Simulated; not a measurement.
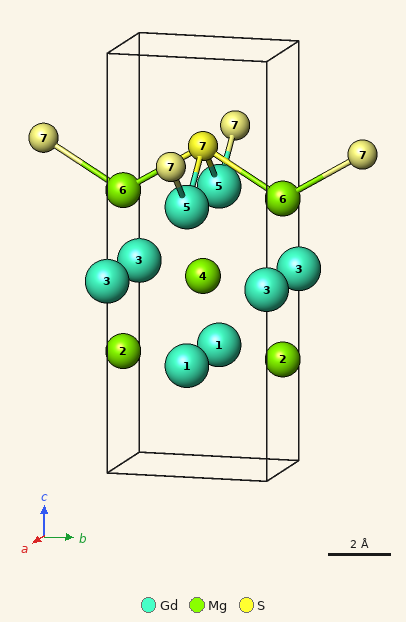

**Figure 1.** The structure (ball-and-stick view of the cell of the calculation, with the vacuum cut short, seen slightly off an axis; neighbours outside the cell are drawn fainter; atoms are numbered from 1 in the order of the input).

## Single-point calculation, with input and output: Gd₃Mg₃S (part 1 of 2)

The run: single-point calculation of Gd₃Mg₃S (slab, 7 atoms in the cell). Method and program: DFT, PBE, plane waves, PAW, spin-polarised.

Some settings of this run were made unusual or wrong on purpose. Figures and captions count atoms from 1; the log counts them from 0 in places.

## What the program printed
```
Warning: basis.ecutwfc = 30 eV is below the records' recommended 420 eV, and the density's cutoff is lower with it unless basis.ecutrho_ratio is high enough to keep the records' density cutoff: compare with a run at a higher cutoff
Engine: dft, aarch64-unknown-linux-gnu
Pseudopotentials: kind: paw
Pseudopotential: Gd, paw, valence charge 18, recommended cutoff 420 eV (normal), Gd.paw
Pseudopotential: Mg, paw, valence charge 10, recommended cutoff 420 eV (normal), Mg.paw
Pseudopotential: S, paw, valence charge 6, recommended cutoff 420 eV (normal), S.paw
Functional definition: PBE
  parameter kappa = 0.804
  parameter beta = 0.06672455060314922
  exchange = pbe_x(kappa = kappa, mu = beta*pi^2/3)
  correlation = pbe_c(beta = beta)
Crystal: 7 atoms, lattice volume = 507.694 Å³
Basis set: ecut = 30 eV, 179 PW (Γ), exchange–correlation on 16×20×90 points (8 copies of the dense FFT grid, shifted against one another)
Bands: 70, of which v1, the nominal top of the filled ones, is band 45 counted from 1 (44 counted from 0)
Symmetry: 4 space group operations
k-points: 20 of 48
Non-local potential: Gd, projectors of the file, l = 0: 3, l = 1: 2, l = 2: 2, l = 3: 3
Non-local potential: Mg, projectors of the file, l = 0: 3, l = 1: 2, l = 2: 1
Non-local potential: S, projectors of the file, l = 0: 2, l = 1: 2, l = 2: 2
PAW form: soft (Blöchl's): semilocal exchange-correlation on the pseudo side does not see the compensation charge
PAW one-centre angular grid: Gd, 590 points (default); XC on 64 Gauss nodes
PAW one-centre angular grid: Mg, 110 points (default); XC on 64 Gauss nodes
PAW one-centre angular grid: S, 110 points (default); XC on 64 Gauss nodes
Initial density: superposition of atomic densities (neutral atoms: chi_scale 0, normalization atom)
Starting moments: Σ|m| = 25.7 μB on 4 of 7 sites
Initial wavefunctions: pseudopotential atomic-orbital guess
Functional: x = pbe(κ = 0.804, μ = 0.2195149727645171), c = pbe(β = 0.06672455060314922)
SCF iter   1: F=—  HF=-32723.368951 eV  |F-HF|=—  |Δ(HF+E_count)|=         —  Δρ=5.49e-1 (↑5.49e-1 ↓3.40e-1)  dr2=6.16e3  dr2_m=1.04e2  M=3.593 μB ∫|m|=3.607 μB  β_m=0.30  ethr=3.10e-3  p=0.032 e·Å  D=1.13e-2 V/Å  ΔV_dip=-0.28 eV  dr2_dipole=7.53e1  V_vac-E_F(+/−)=-2.97/-2.73 eV  ⟨swp⟩=1.0  Hψ=7562  notcnv=0
efield: sawtooth ramp at fractional position 0.9705 (placed from the atoms, in the widest stretch of the axis that holds none; the zero of the levels goes with the place), width 0.0400; the density the first Hamiltonian is built on has a dipole p = 0.032 e·Å; the dipole correction subtracts the counter field D = 1.13e-2 V/Å, which shifts the + side's vacuum level by -0.28 eV against the − side's; the planar-averaged density in the ramp window peaks in size at 2.2e-3 e/Å³
preconditioner: auto → LDOS  [metal: Δε(μ)=0.002 eV  Ē_g=8.808 eV  σ=0.100 eV  W_gap=0.01  n_scr=70 (ndim 8)  ℏωp=14.4 eV  f_vac=0.456  D(μ)=10.95/eV (n_scr^D=58)]
spin=Collinear: LDOS preconditioning applied to the charge; magnetization (m = ρ↑ − ρ↓) channel mixes plain (no charge-response kernel on spin).
SCF iter   2: F=—  HF=-30807.662970 eV  |F-HF|=—  |Δ(HF+E_count)|=    1.92e3  Δρ=3.98e-1 (↑3.98e-1 ↓2.50e-1)  dr2=4.18e3  dr2_m=5.11e1  M=1.739 μB ∫|m|=1.860 μB  β_m=0.30  ethr=3.10e-3  p=-1.583 e·Å  D=-5.64e-1 V/Å  ΔV_dip=13.78 eV  dr2_dipole=1.72e3  V_vac-E_F(+/−)=6.40/-6.76 eV  ⟨swp⟩=7.2  Hψ=10085  notcnv=0  defer=378  κ⁻¹=1.0e0(r=1)
SCF iter   3: F=—  HF=-30205.578271 eV  |F-HF|=—  |Δ(HF+E_count)|=    6.02e2  Δρ=3.27e-1 (↑3.27e-1 ↓2.21e-1)  dr2=4.29e3  dr2_m=2.50e1  M=1.400 μB ∫|m|=1.454 μB  β_m=0.30  ethr=3.10e-3  p=-2.942 e·Å  D=-1.05e0 V/Å  ΔV_dip=25.60 eV  dr2_dipole=2.78e3  V_vac-E_F(+/−)=18.61/-7.77 eV  ⟨swp⟩=12.7  Hψ=11497  notcnv=0  defer=383  κ⁻¹=1.6e-2(r=2)
SCF iter   4: F=—  HF=-30496.877419 eV  |F-HF|=—  |Δ(HF+E_count)|=    2.91e2  Δρ=3.30e-1 (↑3.30e-1 ↓2.55e-1)  dr2=4.52e3  dr2_m=1.23e1  M=0.828 μB ∫|m|=0.852 μB  β_m=0.30  ethr=3.10e-3  p=-1.673 e·Å  D=-5.96e-1 V/Å  ΔV_dip=14.57 eV  dr2_dipole=2.35e3  V_vac-E_F(+/−)=5.64/-7.58 eV  ⟨swp⟩=7.7  Hψ=8417  notcnv=0  defer=365  κ⁻¹=2.6e-3(r=3)
SCF iter   5: F=—  HF=-29992.094017 eV  |F-HF|=—  |Δ(HF+E_count)|=    5.05e2  Δρ=2.71e-1 (↑2.71e-1 ↓2.23e-1)  dr2=5.00e3  dr2_m=5.85e0  M=0.316 μB ∫|m|=0.352 μB  β_m=0.30  ethr=3.10e-3  p=-10.720 e·Å  D=-3.82e0 V/Å  ΔV_dip=93.31 eV  dr2_dipole=4.42e3  V_vac-E_F(+/−)=96.07/-8.29 eV  ⟨swp⟩=22.4  Hψ=32109  notcnv=0  defer=609  κ⁻¹=9.5e-4(r=4)
SCF iter   6: F=—  HF=-29171.322907 eV  |F-HF|=—  |Δ(HF+E_count)|=    8.21e2  Δρ=1.52e-1 (↑1.52e-1 ↓1.27e-1)  dr2=1.51e4  dr2_m=1.75e0  M=0.185 μB ∫|m|=0.268 μB  β_m=0.30  ethr=3.10e-3  p=-6.729 e·Å  D=-2.40e0 V/Å  ΔV_dip=58.57 eV  dr2_dipole=1.63e4  V_vac-E_F(+/−)=58.04/-15.83 eV  ⟨swp⟩=31.2  Hψ=44497  notcnv=0  defer=446  κ⁻¹=6.7e-5(r=5)
SCF iter   7: F=—  HF=-28687.035407 eV  |F-HF|=—  |Δ(HF+E_count)|=    4.84e2  Δρ=6.70e-2 (↑6.70e-2 ↓5.65e-2)  dr2=7.91e2  dr2_m=3.96e-1  M=0.089 μB ∫|m|=0.109 μB  β_m=0.30  ethr=3.10e-3  p=-16.759 e·Å  D=-5.97e0 V/Å  ΔV_dip=145.88 eV  dr2_dipole=1.58e3  V_vac-E_F(+/−)=133.10/-5.93 eV  ⟨swp⟩=25.4  Hψ=42248  notcnv=0  defer=680  κ⁻¹=2.7e-5(r=6)
SCF iter   8: F=—  HF=-28590.088406 eV  |F-HF|=—  |Δ(HF+E_count)|=    9.69e1  Δρ=4.18e-2 (↑4.18e-2 ↓3.89e-2)  dr2=1.16e2  dr2_m=9.09e-2  M=0.110 μB ∫|m|=0.130 μB  β_m=0.30  ethr=3.10e-3  p=-16.715 e·Å  D=-5.96e0 V/Å  ΔV_dip=145.50 eV  dr2_dipole=3.81e2  V_vac-E_F(+/−)=129.76/-2.12 eV  ⟨swp⟩=21.5  Hψ=26429  notcnv=0  defer=597  κ⁻¹=2.3e-5(r=7)
SCF iter   9: F=—  HF=-28508.198612 eV  |F-HF|=—  |Δ(HF+E_count)|=    8.19e1  Δρ=2.23e-2 (↑2.23e-2 ↓2.12e-2)  dr2=5.49e1  dr2_m=3.44e-2  M=0.020 μB ∫|m|=0.024 μB  β_m=0.30  ethr=3.10e-3  p=-11.695 e·Å  D=-4.17e0 V/Å  ΔV_dip=101.80 eV  dr2_dipole=8.20e1  V_vac-E_F(+/−)=98.02/4.13 eV  ⟨swp⟩=21.3  Hψ=22147  notcnv=0  defer=508  κ⁻¹=2.2e-5(r=8)
SCF iter  10: F=—  HF=-28473.858247 eV  |F-HF|=—  |Δ(HF+E_count)|=    3.43e1  Δρ=1.53e-2 (↑1.53e-2 ↓1.49e-2)  dr2=4.38e1  dr2_m=1.54e-2  M=0.014 μB ∫|m|=0.016 μB  β_m=0.31  ethr=3.10e-3  p=-7.938 e·Å  D=-2.83e0 V/Å  ΔV_dip=69.09 eV  dr2_dipole=5.26e1  V_vac-E_F(+/−)=76.23/10.26 eV  ⟨swp⟩=18.3  Hψ=15004  notcnv=0  defer=442
Mixer restart at iter 10: flushing history
spin-set hold released at iteration 10 (site moments contracting): the magnetisation degrees of freedom join the quasi-Newton model from the next iteration; the mixer history was flushed
SCF iter  11: F=—  HF=-28450.446494 eV  |F-HF|=—  |Δ(HF+E_count)|=    2.34e1  Δρ=1.10e-2 (↑1.10e-2 ↓1.07e-2)  dr2=1.79e1  dr2_m=7.41e-3  M=0.010 μB ∫|m|=0.012 μB  β_m=0.62  ethr=3.10e-3  p=-5.492 e·Å  D=-1.96e0 V/Å  ΔV_dip=47.81 eV  dr2_dipole=2.32e1  V_vac-E_F(+/−)=58.21/12.69 eV  ⟨swp⟩=15.8  Hψ=11948  notcnv=0  defer=400
density mixer auto → msr1: a metal under ldos (density of states about μ 0.35 of a free-electron gas's, 70 screened modes)
SCF iter  12: F=—  HF=-28430.816705 eV  |F-HF|=—  |Δ(HF+E_count)|=    1.96e1  Δρ=3.25e-3 (↑3.25e-3 ↓3.24e-3)  dr2=2.13e0  dr2_m=2.88e-5  M=0.002 μB ∫|m|=0.004 μB  β_m=0.81  ethr=3.10e-3  p=-0.205 e·Å  D=-7.31e-2 V/Å  ΔV_dip=1.78 eV  dr2_dipole=2.26e-1  V_vac-E_F(+/−)=19.70/18.33 eV  ⟨swp⟩=8.5  Hψ=9615  notcnv=0  defer=379
SCF iter  13: F=—  HF=-28430.632762 eV  |F-HF|=—  |Δ(HF+E_count)|=   1.84e-1  Δρ=1.46e-3 (↑1.45e-3 ↓1.46e-3)  dr2=8.62e-1  dr2_m=3.76e-6  M=0.001 μB ∫|m|=0.003 μB  β_m=0.76  ethr=2.37e-3  p=-0.296 e·Å  D=-1.06e-1 V/Å  ΔV_dip=2.58 eV  dr2_dipole=6.08e-1  V_vac-E_F(+/−)=21.20/18.96 eV  ⟨swp⟩=6.4  Hψ=5611  notcnv=0  defer=365
SCF iter  14: F=—  HF=-28430.506937 eV  |F-HF|=—  |Δ(HF+E_count)|=   1.26e-1  Δρ=7.71e-4 (↑7.71e-4 ↓7.67e-4)  dr2=2.35e-1  dr2_m=1.00e-6  M=0.001 μB ∫|m|=0.001 μB  β_m=0.68  ethr=9.58e-4  p=-0.107 e·Å  D=-3.81e-2 V/Å  ΔV_dip=0.93 eV  dr2_dipole=1.56e-1  V_vac-E_F(+/−)=19.86/19.24 eV  ⟨swp⟩=3.2  Hψ=3638  notcnv=0  defer=365
SCF iter  15: F=—  HF=-28430.468386 eV  |F-HF|=—  |Δ(HF+E_count)|=   3.86e-2  Δρ=1.71e-4 (↑1.69e-4 ↓1.71e-4)  dr2=7.80e-3  dr2_m=8.59e-8  M=0.000 μB ∫|m|=0.001 μB  β_m=0.80  ethr=2.61e-4  p=0.023 e·Å  D=8.03e-3 V/Å  ΔV_dip=-0.20 eV  dr2_dipole=5.03e-3  V_vac-E_F(+/−)=18.95/19.44 eV  ⟨swp⟩=3.5  Hψ=4043  notcnv=0  defer=365
SCF iter  16: F=—  HF=-28430.467983 eV  |F-HF|=—  |Δ(HF+E_count)|=   4.03e-4  Δρ=3.47e-5 (↑3.36e-5 ↓3.47e-5)  dr2=3.81e-4  dr2_m=6.87e-9  M=0.000 μB ∫|m|=0.000 μB  β_m=0.90  ethr=8.67e-6  p=0.046 e·Å  D=1.65e-2 V/Å  ΔV_dip=-0.40 eV  dr2_dipole=1.79e-4  V_vac-E_F(+/−)=18.80/19.48 eV  ⟨swp⟩=2.6  Hψ=4616  notcnv=0  defer=362
SCF iter  17: F=—  HF=-28430.467935 eV  |F-HF|=—  |Δ(HF+E_count)|=   4.79e-5  Δρ=1.07e-5 (↑1.01e-5 ↓1.07e-5)  dr2=5.12e-5  dr2_m=1.12e-9  M=0.000 μB ∫|m|=0.000 μB  β_m=0.95  ethr=4.23e-7  p=0.047 e·Å  D=1.67e-2 V/Å  ΔV_dip=-0.41 eV  dr2_dipole=2.92e-5  V_vac-E_F(+/−)=18.80/19.49 eV  ⟨swp⟩=2.1  Hψ=3595  notcnv=0  defer=362
SCF iter  18: F=—  HF=-28430.467934 eV  |F-HF|=—  |Δ(HF+E_count)|=   1.49e-6  Δρ=1.85e-6 (↑1.78e-6 ↓1.85e-6)  dr2=8.26e-7  dr2_m=7.08e-11  M=-0.000 μB ∫|m|=0.000 μB  β_m=0.97  ethr=5.69e-8  p=0.049 e·Å  D=1.73e-2 V/Å  ΔV_dip=-0.42 eV  dr2_dipole=4.92e-7  V_vac-E_F(+/−)=18.78/19.49 eV  ⟨swp⟩=2.3  Hψ=3617  notcnv=0  defer=362
SCF iter  19: F=-28430.467934 eV  HF=-28430.467934 eV  |F-HF|=8.92e-9  |Δ(HF+E_count)|=   1.65e-8  Δρ=3.49e-7 (↑3.39e-7 ↓3.49e-7)  dr2=9.75e-9  dr2_m=3.09e-12  M=-0.000 μB ∫|m|=0.000 μB  ethr=1.11e-10  p=0.048 e·Å  D=1.72e-2 V/Å  ΔV_dip=-0.42 eV  dr2_dipole=1.40e-9  V_vac-E_F(+/−)=18.79/19.49 eV  ⟨swp⟩=21.3  Hψ=24427  notcnv=0
WARN: efield: at this solve's end the planar-averaged density reaches 2.08e-3 e/Å³ inside the ramp window [0.9295, 0.0514] (bound 1e-5 e/Å³); the window's nearer edge stands 7.24 Å from this solve's nearest atom along the axis. Its work functions, free energy, forces, stress, dipole, levels and responses can be off, and this figure does not tell by how much. The cell may have no vacuum along `efield.axis`. A short vacuum, a low `basis.ecutwfc` or `basis.ecutrho_ratio` and negative occupations (`scf.occupations.method`) can put density there. See the manual's quickstart, § The vacuum guard
WARN: the starting moments were not kept: the SCF closed with an absolute magnetisation of 1.6e-6 μB, where they sum to 25.7 μB in size (4 sites). That is at most 0.1 of that sum. Measured as dr2_m measures the in/out step, that magnetisation stands 6.1e-14 eV from none, at or under the dr2_threshold of 1.0e-7 eV: it is no larger than a step whose dr2_m would equal this threshold. The system may hold no moment; this SCF shows only that its start led to no more than that. To try another start: raise the starting moments (crystal.atoms[].spin, magnetization.per_species, magnetization.initial_magnetization, or on a non-collinear deck that types none of these the spinor_matrix: blocks that start its atoms; where the total moment is fixed, keep their sum and leave initial_magnetization as it is; typed ones take the place of any that the run laid by itself, positive ones on a crystal's lanthanoids without a Hubbard term where scf.initial_density.shell_occupations: [] is typed) or, if the notice of its spin-set hold's release reads "site moments contracting" or "site moments show no strong build", lengthen the hold (scf.mixing.spin_hold: { on: { confirm: 4 } }). Each may lead to a state that holds a moment. A second SCF, from the converged charge density, with the starting moments and any scf.initial_density.shell_occupations laid on it anew, would have followed, and was not run: the deck does not ask for one (magnetization.retry_lost_moments is false, the default). To let it run, set magnetization.retry_lost_moments: true and run the deck again, where that key's refused combinations let it; where memory then withholds it, that run's warning says so.
SCF 1 converged in 19 iterations: F = -28430.467934 eV  dr2 = 9.75e-9
  greatest PAW one-centre occupation: 1.008 electrons in one spin orbital (limit 2), on the Mg atom at site 3 (counted from 0), in its partial waves of l = 1
```

The run behind this (7 atoms in its input) took 8.2 s on 4 threads of Arm Neoverse V1, with a peak memory of 0.34 GiB. Command: `dft run input.yaml --threads 4 --pin off --max-ram 10240MiB --backend cpu --events-out ev --progress --plain --runs-dir out`. The host was shared, and the program was a development build.
